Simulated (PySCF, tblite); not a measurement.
# C4H9BrOSi: geometry, infrared bands and NMR shifts

What infrared bands and NMR shifts should C4H9BrOSi (`Br[C@H]1COCC[SiH2]1`) show?

The runs use tblite 0.8.0 and PySCF 2.14.0, with density-fitted response routines of our own; the level of theory stands in each step. All values are computed, except where a source is named. Atoms count from 0, in the outputs and in this text.

## 1. Starting geometry

16 atoms, charge 0, multiplicity 1; geometry from: force field or distance geometry start.

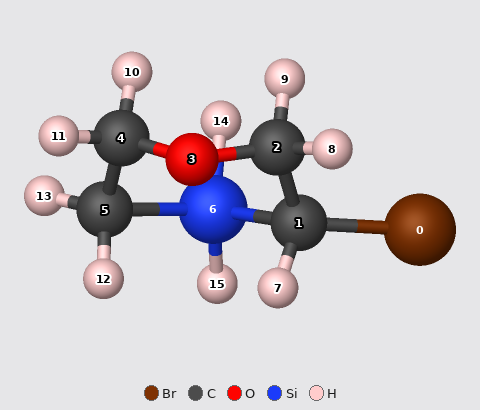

The starting geometry (bromine brown, carbon dark grey, oxygen red, silicon blue, hydrogen pink), atoms numbered; sticks join atoms by distance.

## 2. Optimising the geometry with GFN2-xTB

The job: settings as JSON, then the geometry in Å.

```
{"job": {"kind": "relax", "xc": "GFN2-xTB", "basis": "xTB"}, "charge": 0, "multiplicity": 1}
Br    -2.830600     1.422300     0.827600
C     -1.180100     0.530600     0.737600
C     -1.218800    -0.895700     0.234000
O     -0.007900    -1.517600     0.449300
C      0.994000    -1.151400    -0.410100
C      1.571500     0.222800    -0.098500
Si     0.108800     1.382100    -0.335200
H     -0.694400     0.475600     1.764000
H     -2.061400    -1.395000     0.780500
H     -1.529200    -0.943300    -0.842500
H      0.654800    -1.111600    -1.483700
H      1.827100    -1.868300    -0.281400
H      1.793500     0.281400     1.009200
H      2.433900     0.488300    -0.730200
H     -0.260200     1.350700    -1.749700
H      0.391500     2.738000     0.117700
```

Run with:

```bash
OMP_NUM_THREADS=1 python probes_run.py task.json out
```

This one command runs all jobs of the session in turn.

The program printed:

```text
step      E/eV     max force
  0    -626.08888    2.143
  1    -626.31367    0.857
  2    -626.38841    0.488
  3    -626.44202    0.505
  4    -626.47364    0.423
  5    -626.49081    0.294
  6    -626.50082    0.191
  7    -626.50651    0.227
  8    -626.51146    0.255
  9    -626.51773    0.252
 10    -626.52508    0.194
 11    -626.53141    0.173
 12    -626.53545    0.133
 13    -626.53827    0.124
 14    -626.54112    0.148
 15    -626.54405    0.124
 16    -626.54665    0.132
 17    -626.54890    0.126
 18    -626.55115    0.125
 19    -626.55361    0.120
 20    -626.55617    0.132
 21    -626.55882    0.134
 22    -626.56188    0.177
 23    -626.56578    0.208
 24    -626.57019    0.205
 25    -626.57373    0.152
 26    -626.57594    0.130
 27    -626.57771    0.142
 28    -626.57970    0.139
 29    -626.58180    0.105
 30    -626.58350    0.101
 31    -626.58465    0.075
 32    -626.58560    0.077
 33    -626.58669    0.087
 34    -626.58779    0.078
 35    -626.58861    0.063
 36    -626.58914    0.064
 37    -626.58960    0.048
 38    -626.59003    0.041
 39    -626.59036    0.034
 40    -626.59056    0.040
 41    -626.59073    0.037
 42    -626.59091    0.036
 43    -626.59108    0.027
 44    -626.59118    0.022
 45    -626.59123    0.022
 46    -626.59128    0.018
 47    -626.59133    0.015
 48    -626.59137    0.011
 49    -626.59139    0.011
 50    -626.59140    0.009
```

Along the way: (not every step is listed)

| step | energy from step 0 (eV) | largest force (eV/Å) |
| --- | --- | --- |
| 0 | 0.0000 | 2.1428 |
| 1 | -0.2248 | 0.8571 |
| 2 | -0.2995 | 0.4884 |
| 3 | -0.3531 | 0.5051 |
| 4 | -0.3848 | 0.4230 |
| 5 | -0.4019 | 0.2936 |
| 6 | -0.4119 | 0.1909 |
| 7 | -0.4176 | 0.2275 |
| 8 | -0.4226 | 0.2546 |
| 11 | -0.4425 | 0.1730 |
| 14 | -0.4522 | 0.1476 |
| 17 | -0.4600 | 0.1263 |
| 20 | -0.4673 | 0.1319 |
| 23 | -0.4769 | 0.2077 |
| 26 | -0.4871 | 0.1300 |
| 29 | -0.4929 | 0.1049 |
| 32 | -0.4967 | 0.0771 |
| 35 | -0.4997 | 0.0626 |
| 38 | -0.5011 | 0.0413 |
| 41 | -0.5018 | 0.0366 |
| 44 | -0.5023 | 0.0217 |
| 45 | -0.5023 | 0.0222 |
| 46 | -0.5024 | 0.0179 |
| 47 | -0.5024 | 0.0152 |
| 48 | -0.5025 | 0.0110 |
| 49 | -0.5025 | 0.0108 |
| 50 | -0.5025 | 0.0088 |

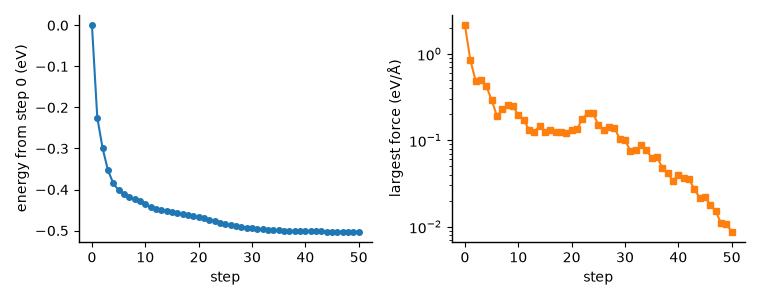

Energy and force, step by step.

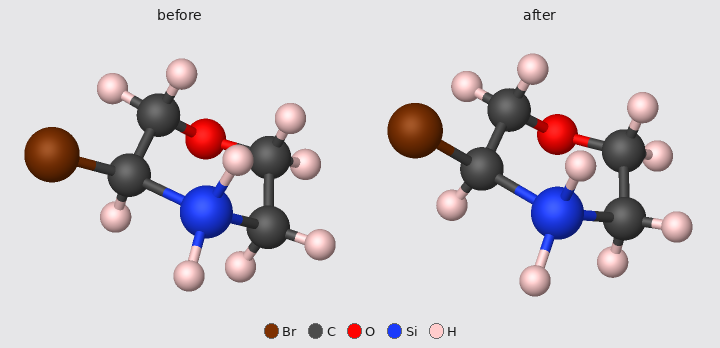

Before and after, at one scale.

Close pairs (by a distance rule), those that changed most:

| bond | before (Å) | after (Å) | change (Å) |
| --- | --- | --- | --- |
| Br0–C1 | 1.878 | 1.958 | +0.080 |
| C1–H7 | 1.137 | 1.091 | -0.046 |
| C5–H12 | 1.131 | 1.091 | -0.041 |
| O3–C4 | 1.370 | 1.410 | +0.040 |
| C1–Si6 | 1.881 | 1.913 | +0.032 |
| C2–H8 | 1.122 | 1.095 | -0.027 |
| C2–O3 | 1.378 | 1.404 | +0.026 |
| C4–H10 | 1.127 | 1.101 | -0.026 |

The final coordinates are the input of the step that follows.

## 3. Infrared spectrum with GFN2-xTB

The job: settings as JSON, then the geometry in Å.

```
{"job": {"kind": "ir", "xc": "GFN2-xTB", "basis": "xTB"}, "charge": 0, "multiplicity": 1}
Br    -2.939802     1.354289     0.394642
C     -1.184509     0.551554     0.726017
C     -1.219725    -0.912659     0.302797
O      0.017760    -1.540605     0.517090
C      1.026985    -1.188800    -0.402885
C      1.584999     0.221950    -0.192062
Si     0.169473     1.488622    -0.246952
H     -1.041552     0.612791     1.805582
H     -1.944769    -1.476470     0.899079
H     -1.510307    -0.988181    -0.757239
H      0.642999    -1.288083    -1.429746
H      1.811012    -1.936485    -0.254096
H      2.087607     0.255627     0.775237
H      2.337868     0.420476    -0.952637
H     -0.319300     1.681972    -1.615908
H      0.473662     2.752946     0.419671
```

The program printed:

```text
mode    cm-1     km/mol
  1      83.1      1.64
  2     149.0      1.45
  3     162.6      3.65
  4     215.1      5.99
  5     284.5      5.85
  6     326.1     16.47
  7     394.2      5.33
  8     450.4     26.34
  9     530.3     34.53
 10     560.8     12.75
 11     613.2     38.44
 12     677.9     84.54
 13     714.1     39.08
 14     746.0     90.96
 15     763.3    177.26
 16     802.7    136.72
 17     911.9     39.65
 18     956.9      1.07
 19     998.1     25.15
 20    1030.9     20.44
 21    1061.6     22.68
 22    1102.3     83.84
 23    1141.2     12.34
 24    1158.2      0.87
 25    1183.1     26.81
 26    1237.7     14.00
 27    1276.4      4.67
 28    1299.0      3.48
 29    1336.7      5.35
 30    1346.5     13.58
 31    1459.3      2.94
 32    1471.1      0.50
 33    1476.3      1.55
 34    2261.0    235.00
 35    2299.4    254.64
 36    2859.0     46.43
 37    2860.4     55.51
 38    2949.3     27.62
 39    2958.7     40.81
 40    2963.0     11.29
 41    2986.5     29.23
 42    3007.2     26.66
```

Which atoms move in the most intense modes:

| cm⁻¹ | km/mol | atoms |
| --- | --- | --- |
| 678 | 84.5 | H14 55 %, H15 12 %, C1 11 % |
| 746 | 91.0 | C1 44 %, Si6 15 % |
| 763 | 177.3 | H14 44 %, H15 36 % |
| 803 | 136.7 | C5 30 %, H13 24 %, Si6 13 % |
| 1102 | 83.8 | O3 37 %, C4 26 %, C2 19 % |
| 2261 | 235.0 | H14 97 % |
| 2299 | 254.6 | H15 97 % |
| 2860 | 55.5 | H10 93 % |

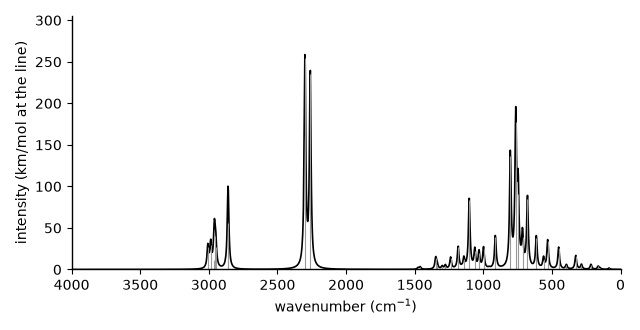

The infrared spectrum from these modes, unscaled. Lines are broadened to a width of 14 cm⁻¹ (Lorentzian).

## 4. Nuclear shieldings: PBE0/pcSseg-1

Same as in step 3 but for these lines:

```diff
@@ -1,2 +1,2 @@
-{"job": {"kind": "ir", "xc": "GFN2-xTB", "basis": "xTB"}, "charge": 0, "multiplicity": 1}
+{"job": {"kind": "nmr", "xc": "PBE0", "basis": "pcSseg-1"}, "charge": 0, "multiplicity": 1}
 Br    -2.939802     1.354289     0.394642
```

With the program's defaults for keys left out, this is: GIAO PBE0/pcSseg-1 NMR shielding, non-relativistic, gas phase.

The program printed:

```text
coarse grid: 61896 points
cycle   1  E = -3095.6381709736  dE = -4.454e-01  |g| = 8.711e-01  |ddm| = 3.649e+00
cycle   2  E = -3095.5800731876  dE =  5.810e-02  |g| = 8.674e-01  |ddm| = 1.266e+00
cycle   3  E = -3095.6939791944  dE = -1.139e-01  |g| = 2.642e-01  |ddm| = 1.052e+00
cycle   4  E = -3095.7059559692  dE = -1.198e-02  |g| = 4.234e-02  |ddm| = 2.267e-01
cycle   5  E = -3095.7062072891  dE = -2.513e-04  |g| = 1.492e-02  |ddm| = 4.193e-02
cycle   6  E = -3095.7062615456  dE = -5.426e-05  |g| = 2.499e-03  |ddm| = 1.545e-02
cycle   7  E = -3095.7062628787  dE = -1.333e-06  |g| = 9.331e-04  |ddm| = 3.569e-03
final grid: 129392 points
cycle   8  E = -3095.7062090076  dE =  2.014e-07  |g| = 1.350e-03  |ddm| = 2.867e-03
cycle   9  E = -3095.7062083245  dE =  6.831e-07  |g| = 2.100e-03  |ddm| = 3.377e-03
cycle  10  E = -3095.7062094873  dE = -1.163e-06  |g| = 1.459e-04  |ddm| = 2.071e-03
cycle  11  E = -3095.7062094915  dE = -4.195e-09  |g| = 1.181e-05  |ddm| = 1.273e-04
cycle  12  E = -3095.7062094915  dE = -2.728e-11  |g| = 4.432e-06  |ddm| = 1.773e-05
converged SCF energy = -3095.7062094915

GIAO shielding tensors (ppm)
atom      isotropic    diamagn.    paramagn.     s11        s22        s33       span
  0 Br    2314.551    3121.636    -807.084   1924.392   1999.872   3019.390   1094.998
  1 C      149.563     251.431    -101.868    117.904    143.936    186.848     68.943
  2 C      107.990     243.914    -135.924     74.476     88.323    161.170     86.694
  3 O      265.005     396.082    -131.076    229.471    280.133    285.411     55.940
  4 C      115.467     244.361    -128.895     85.767     96.468    164.164     78.397
  5 C      172.194     253.459     -81.265    152.586    177.069    186.928     34.343
  6 Si     387.840     879.066    -491.226    351.463    394.993    417.064     65.601
  7 H       28.461      30.538      -2.077     22.288     28.694     34.402     12.114
  8 H       27.116      28.879      -1.763     21.299     29.010     31.039      9.739
  9 H       28.306      29.798      -1.492     23.407     30.412     31.098      7.691
 10 H       28.240      30.059      -1.819     23.793     27.740     33.187      9.394
 11 H       27.227      28.760      -1.532     21.887     26.611     33.184     11.297
 12 H       30.465      30.779      -0.314     26.840     28.017     36.540      9.700
 13 H       31.144      29.846       1.298     26.778     27.769     38.885     12.107
 14 H       27.523      28.468      -0.945     23.808     27.113     31.649      7.841
 15 H       27.312      28.365      -1.054     23.552     25.462     32.921      9.369
```

It took 1.8 min on 1 thread of Intel Xeon at 2.50GHz, shared host; peak memory 1 GiB.

Shifts follow as δ = σ(reference) − σ, with reference shieldings (ppm) from runs at the same level and on the same kind of geometry: ¹H TMS 31.72, ¹³C TMS 186.9, ²⁹Si TMS 349.2, ¹⁷O H2O 336.1, ⁷⁹Br HBr 2622. The references are single molecules in the gas phase, so shifts against H2O, NH3, PH3, H3PO4 or CFCl3 are not on the usual liquid scales and can be off by tens of ppm.

| atoms | environment | σ (ppm) | δ (ppm) | δ scaled to CDCl3 |
| --- | --- | --- | --- | --- |
| C2 | sp3 CH2 bonded to O | 108.0 | 78.9 | 75.1 |
| C4 | sp3 CH2 bonded to O | 115.5 | 71.5 | 67.8 |
| C1 | sp3 CH bonded to Br and Si | 149.6 | 37.4 | 19.7 |
| C5 | sp3 CH2 bonded to Si | 172.2 | 14.7 | 12.5 |
| H8 | hydrogen on an sp3 CH2 bonded to O | 27.12 | 4.60 | 4.44 |
| H11 | hydrogen on an sp3 CH2 bonded to O | 27.23 | 4.49 | 4.34 |
| H15 | hydrogen on a silicon bonded to 2 C, in a 6-membered ring | 27.31 | 4.41 | – |
| H14 | hydrogen on a silicon bonded to 2 C, in a 6-membered ring | 27.52 | 4.19 | – |
| H10 | hydrogen on an sp3 CH2 bonded to O | 28.24 | 3.48 | 3.38 |
| H9 | hydrogen on an sp3 CH2 bonded to O | 28.31 | 3.41 | 3.32 |
| H7 | hydrogen on an sp3 CH bonded to Br and Si | 28.46 | 3.26 | 3.17 |
| H12 | hydrogen on an sp3 CH2 bonded to Si | 30.47 | 1.25 | 1.29 |
| H13 | hydrogen on an sp3 CH2 bonded to Si | 31.14 | 0.57 | 0.65 |
| Br0 | bromine bonded to C | 2315 | 307 | – |
| O3 | ether oxygen | 265.0 | 71.1 | – |
| Si6 | silicon bonded to 2 C, 2 H, in a 6-membered ring | 387.8 | -38.7 | – |

The scaled column applies a straight-line fit of computed shieldings to shifts measured in CDCl3, with any fitted terms for Cl, Br or S neighbours (root-mean-square error 0.16 ppm for H, 1.9 ppm for C).

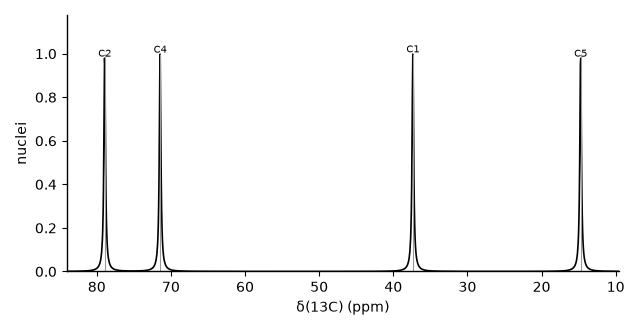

¹³C lines at the computed shifts, without couplings. Lines are broadened to a width of 0.26 ppm (Lorentzian).

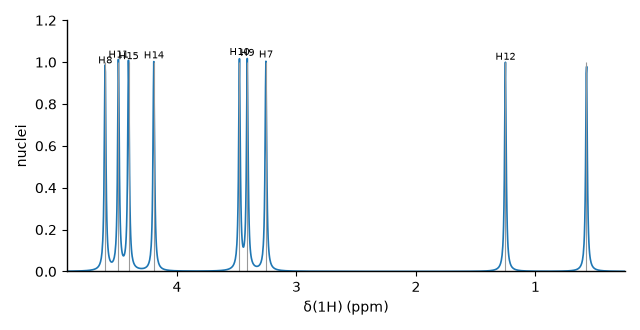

¹H lines at the computed shifts, without couplings. Lines are broadened to a width of 0.02 ppm (Lorentzian).

The run also stored atomic charges by several schemes (e):

| atoms | Mulliken | IAO | Hirshfeld | ESP fit |
| --- | --- | --- | --- | --- |
| Br0 | -0.15 | -0.07 | -0.05 | -0.09 |
| C1 | -0.52 | -0.43 | -0.10 | -0.48 |
| C2 | 0.13 | -0.05 | -0.01 | -0.04 |
| O3 | -0.50 | -0.39 | -0.14 | -0.34 |
| C4 | 0.04 | -0.05 | 0.01 | 0.13 |
| C5 | -0.55 | -0.56 | -0.17 | -0.14 |
| Si6 | 0.70 | 0.76 | 0.33 | 0.42 |

Mulliken charges:

Br0 -0.15; C1 -0.52; C2 0.13; O3 -0.50; C4 0.04; C5 -0.55; Si6 0.70; H7 0.18; H8 0.13; H9 0.11; H10 0.10; H11 0.13; H12 0.15; H13 0.14; H14 -0.05; H15 -0.06

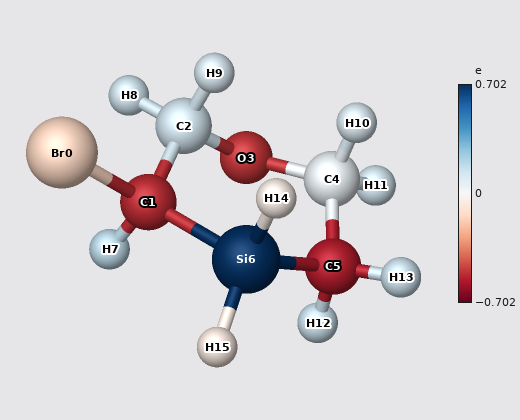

Mulliken charges, as colours on the atoms.

Mayer bond orders: Br0–C1 0.99, C1–C2 0.97, C2–O3 0.94, O3–C4 0.93, C4–C5 1.03, C5–Si6 0.90, Si6–C1 0.81.

Ring of atoms C1, C2, O3, C4, C5, Si6: NICS(0) -2.5, NICS(1) -2.1, NICS(1)zz 3.3 ppm (means of both faces).

Orbitals, density, ELF and potential are computed afterwards from the orbital file.

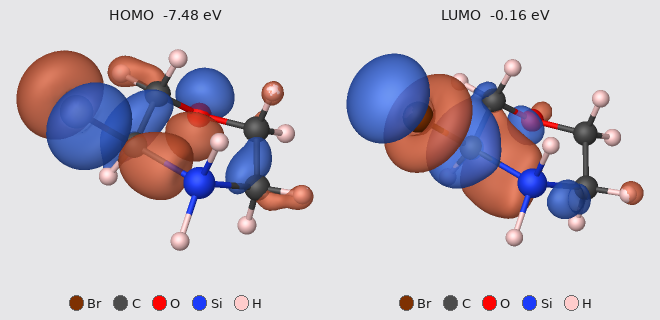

Frontier orbitals at PBE0/pcSseg-1; each surface holds 70 % of the orbital's density, blue and red mark the sign.

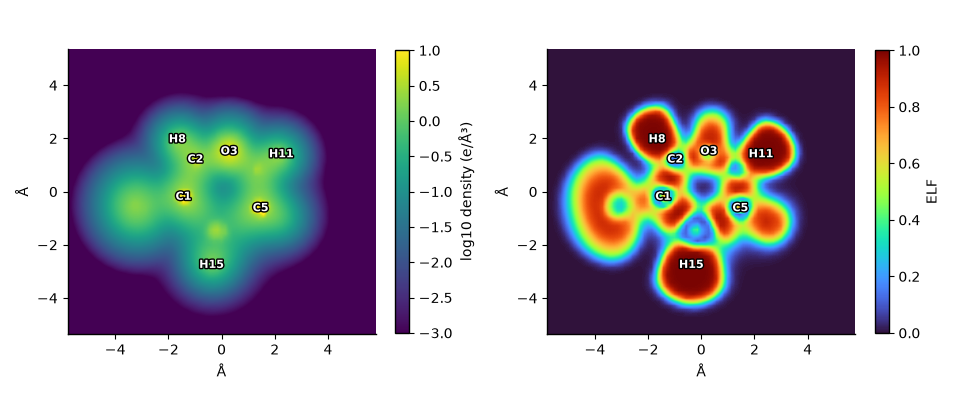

Density (left) and ELF (right) in a plane through or near 7 of the atoms.

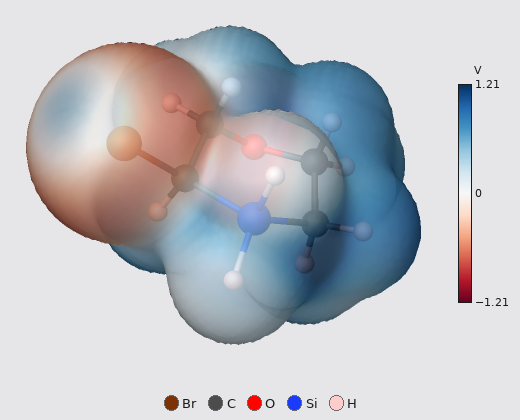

The potential that a unit positive charge feels on the 0.002 e/bohr³ surface, from -1.21 V near O3 to 1.07 V near H15.

## 5. What came out

| quantity | value |
| --- | --- |
| strongest single infrared mode (GFN2-xTB) | 2299 cm⁻¹, 255 km/mol |
| zero-point energy (GFN2-xTB) | 75.9 kcal/mol |
| ¹³C shifts against TMS (PBE0/pcSseg-1) | 78.9, 71.5, 37.4, 14.7 ppm |
| ¹H shifts against TMS (PBE0/pcSseg-1) | 4.60, 4.49, 4.41, 4.19, 3.48, 3.41, 3.26, 1.25, 0.57 ppm |
| ⁷⁹Br shifts against HBr (PBE0/pcSseg-1) | 307 ppm |
| ¹⁷O shifts against H2O (PBE0/pcSseg-1) | 71.1 ppm |
| ²⁹Si shifts against TMS (PBE0/pcSseg-1) | -38.7 ppm |
| surface potential, least and greatest | -1.21 V and 1.07 V |

The optimisation took 50 steps and gained 0.503 eV; among the close pairs (by a distance rule), Br0–C1 changed most, from 1.878 to 1.958 Å. All 42 modes are real, so the xTB geometry is a minimum. The strongest single mode, at 2299 cm⁻¹, moves mainly H15. Unscaled tight-binding wavenumbers are off by several per cent, some by more. Its intensities can rank the bands wrongly. C1 stands next to heavy halogen, whose spin-orbit shielding this run leaves out, so the computed shift lies too far downfield, most of all for carbon beside Br or I. At PBE0/pcSseg-1: The widest tensor belongs to Br0: span 1095 ppm, with a paramagnetic part of -807 ppm. Spin-orbit coupling is left out, which matters for shieldings and couplings at and beside the heavy atoms.
